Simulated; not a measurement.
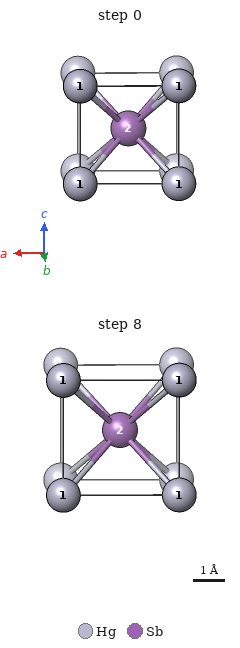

The structure of solid HgSb (a generated structure, set up in Pm-3m) (coarse preliminary run) before (top) and after (bottom) a relaxation, at one scale.

A ball-and-stick model of the cell of the calculation, seen from a free direction.

Theory: DFT PBE, scalar-relativistic, plane waves, PAW. Settings: plane-wave cutoff 420 eV; k-point mesh 6 × 6 × 6; occupations gaussian; smearing width 0.1 eV; no spin polarisation; cell and atoms relaxed; force threshold 0.05 eV/Å; at most 80 steps.

Describe what moved and what it gained.

No atom moves by more than 0.005 Å relative to the cell. Cell: a = b = c 3.194 → 3.752 Å (+17.4 %). Volume +62.0 %. Among the contacts that change: Sb2–Sb2 3.194 → 3.752 Å, Hg1–Sb2 2.766 → 3.249 Å. The space group stays Pm-3m (No. 221). After 6 accepted moves (8 points after the start) the energy has fallen by 1692 meV per atom. All forces vanish by symmetry, so only the cell relaxes. Pressure: 87.42 GPa at the start and −0.03 GPa at the end. The SCF was repeated twice at an unchanged geometry on a basis and grid sized afresh for the cell, which shifted the energy by 41.2 meV per atom at most. The run took of the order of 9 core-seconds on a shared host.
